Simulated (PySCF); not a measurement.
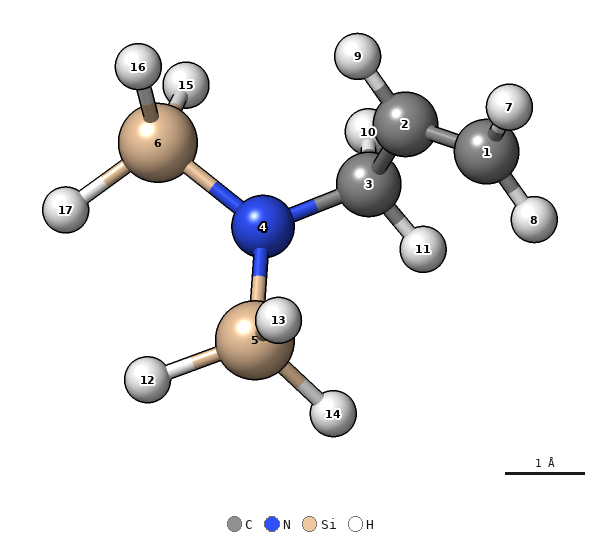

Fig. 1: The input geometry (ball-and-stick view, seen at a tilt; atoms are numbered from 1 in the order of the input). Bond lengths as drawn: C–C 1.32 to 1.50 Å, C–H 1.08 to 1.10 Å, C–N 1.45 Å, H–Si 1.46 to 1.47 Å and N–Si 1.74 Å.

**Excited-state calculation, with input and output: C₃H₁₁NSi₂**

The run: excited-state calculation of C₃H₁₁NSi₂, SMILES C=CCN([SiH3])[SiH3]. Method and program: TDDFT PBE0/aug-cc-pVDZ, vertical, gas phase, core orbitals frozen in the response (PySCF 2.14.0).

The geometry comes from this level: GFN2-xTB. It belongs to a series of runs on one base structure; here: PBE0/aug-cc-pVDZ; 3 states.

Output:
```
coarse grid: 14392 points
cycle   1  E = -754.1473359149  dE =  4.603e-01  |g| = 4.209e-01  |ddm| = 1.188e+01
cycle   2  E = -754.1094140215  dE =  3.792e-02  |g| = 5.825e-01  |ddm| = 2.689e+00
cycle   3  E = -754.1890653344  dE = -7.965e-02  |g| = 9.342e-02  |ddm| = 1.306e+00
cycle   4  E = -754.1909360690  dE = -1.871e-03  |g| = 3.071e-02  |ddm| = 2.732e-01
cycle   5  E = -754.1911693371  dE = -2.333e-04  |g| = 9.900e-03  |ddm| = 1.028e-01
cycle   6  E = -754.1911926231  dE = -2.329e-05  |g| = 3.175e-03  |ddm| = 2.485e-02
cycle   7  E = -754.1911951872  dE = -2.564e-06  |g| = 3.918e-04  |ddm| = 7.355e-03
final grid: 127560 points
cycle   8  E = -754.2082926390  dE = -2.671e-05  |g| = 6.796e-03  |ddm| = 2.431e-01
cycle   9  E = -754.2082838015  dE =  8.837e-06  |g| = 9.071e-03  |ddm| = 4.631e-02
cycle  10  E = -754.2083046421  dE = -2.084e-05  |g| = 1.498e-03  |ddm| = 2.223e-02
cycle  11  E = -754.2083051888  dE = -5.467e-07  |g| = 1.863e-04  |ddm| = 3.659e-03
cycle  12  E = -754.2083051971  dE = -8.343e-09  |g| = 6.687e-05  |ddm| = 6.614e-04
cycle  13  E = -754.2083051981  dE = -9.791e-10  |g| = 3.150e-05  |ddm| = 2.191e-04
```

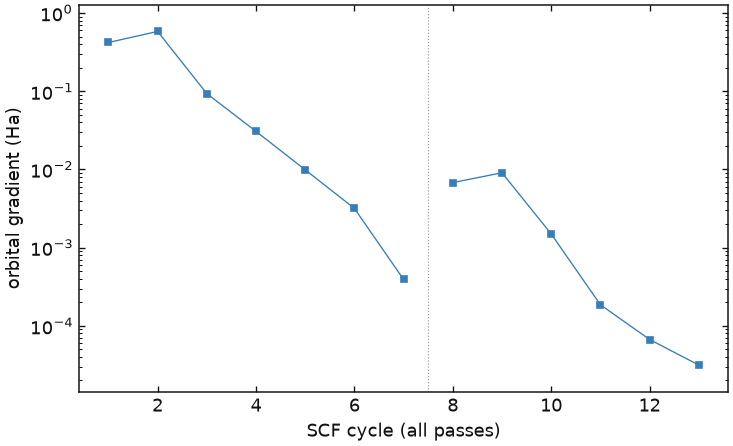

Fig. 2: Convergence of the self-consistent field: orbital gradient against the SCF cycle. The dotted line marks the change from a coarse to the final integration grid. The first 7 cycles use a coarse grid, the final grid takes over at cycle 8, and the field converges after 13 cycles in all.

```
converged SCF energy = -754.2083051981

Static polarisability (au): isotropic 98.733, principal 84.559 96.233 115.408

Singlet excitations
state   eV       nm        f      main configurations
  1   5.4353    228.1   0.01496   H->L 0.96
  2   5.8987    210.2   0.01767   H->L+1 0.52, H->L+2 0.40
  3   6.0606    204.6   0.03241   H->L+2 0.49, H->L+1 0.46

Triplet excitations (Tamm-Dancoff, eV): 4.4299 5.2044
```

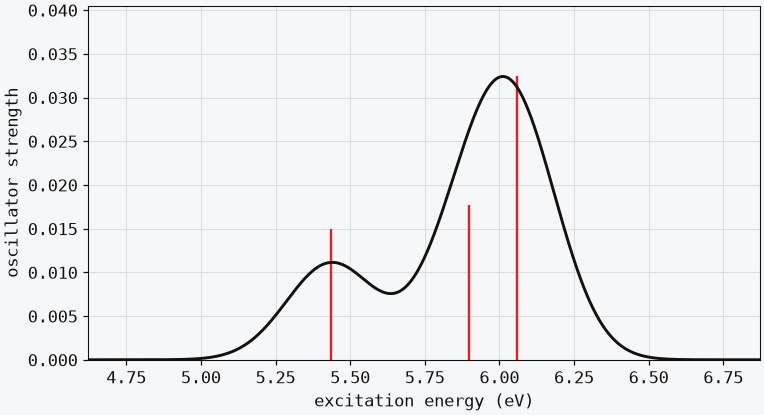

Fig. 3: Computed excitations as sticks (degenerate states added up, dark ones marked on the axis), with a Gaussian envelope of 0.35 eV full width at half maximum, scaled to the tallest. Of the 3 states the lowest lies at 5.44 eV (f = 0.015); the strongest line is at 6.06 eV, or 205 nm (f = 0.032).

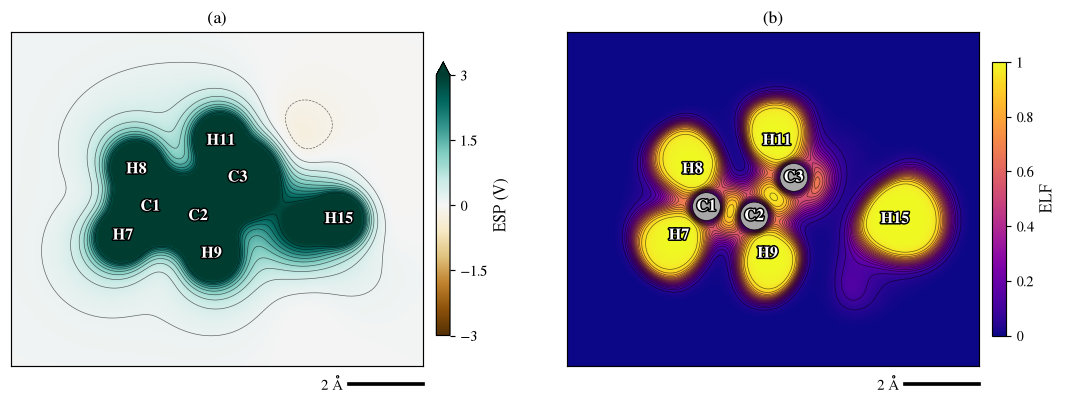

Fig. 4: (a) electrostatic potential; (b) electron localisation function on the plane of atoms C2, C1 and H8. Grey discs, where drawn, cover atomic cores. The section cuts through C and H sites. C–C (1.32 Å): the ELF peaks at about 0.90 between the atoms; a double or triple bond. C–C (1.50 Å): the ELF peaks at about 0.95 between the atoms, which marks a shared electron pair. The potential has no marked negative region in this plane.

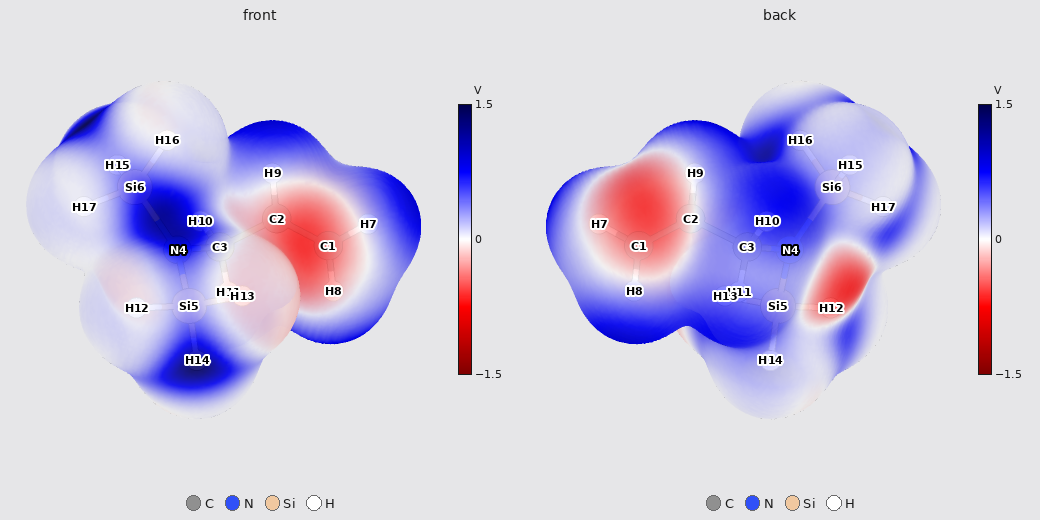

Fig. 5: The molecular electrostatic potential painted on the density surface at 0.002 e/bohr³, seen at a tilt and from behind; the colour scale runs from red (negative) to blue (positive). Its dipole moment is 0.52 D.

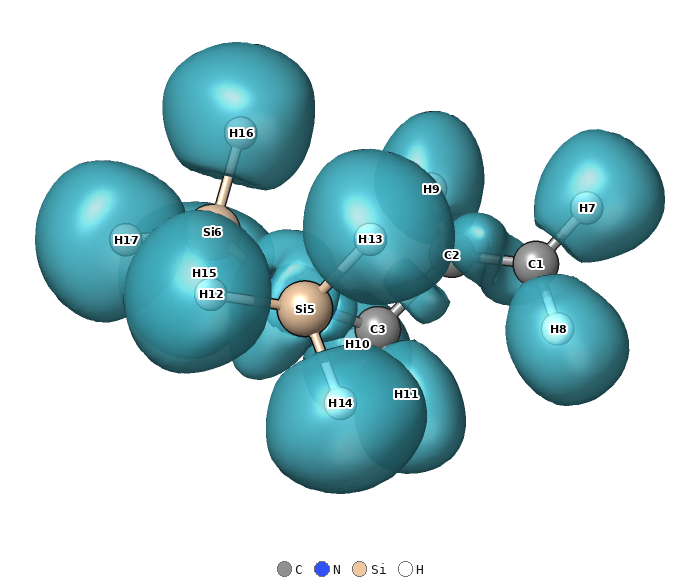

Fig. 6: Isosurface of the ELF at 0.75 (cyan), seen at an oblique angle. Only the valence region is drawn (cores and ρ < 0.01 e/Å³ removed). Values along the shortest contacts: C–C (1.32 Å): the ELF peaks at about 0.90 between the atoms (a multiple bond by its length, whose ELF region spreads away from the axis).

This output came from the following input.

Input file:
```
{"job": {"kind": "uv", "xc": "PBE0", "basis": "aug-cc-pVDZ", "nstates": 3, "ntriplets": 2, "tda": false}, "charge": 0, "multiplicity": 1}
C      2.419398    -0.954440    -0.223645
C      1.600461     0.076341    -0.137149
C      0.371458     0.255016    -0.971752
N     -0.835079     0.247754    -0.158638
Si    -1.392061    -1.319491     0.343296
Si    -1.295992     1.742991     0.591865
H      3.282572    -1.056648     0.412542
H      2.263393    -1.739571    -0.945764
H      1.761404     0.853141     0.599106
H      0.433308     1.211160    -1.503099
H      0.309495    -0.546251    -1.713878
H     -2.721199    -1.121964     0.908697
H     -0.500190    -1.938751     1.331686
H     -1.424632    -2.149744    -0.864111
H     -1.067258     2.786559    -0.411790
H     -0.506332     2.053233     1.792941
H     -2.705745     1.612697     0.939784
```

The first line tells a small driver script what to run in PySCF; the rest is the geometry in Å.

Command:
```bash
OMP_NUM_THREADS=1 python <driver script> task.json out
```

Results in brief:

- outcome: converged
- total energy: −754.208305 hartree
- HOMO: −6.90 eV
- LUMO: −0.24 eV
- dipole moment: 0.52 D
- mean polarisability: 98.73 a.u.
- lowest singlet excitation: 5.44 eV
- hardware: 1 CPU thread, shared host
- wall time: 49 s
- peak memory: 1.1 GiB

Settings chosen away from the usual ones: PBE0/aug-cc-pVDZ; 3 states.

Hardware: one thread of Intel Xeon Platinum 8375C. The machine was shared with other jobs.
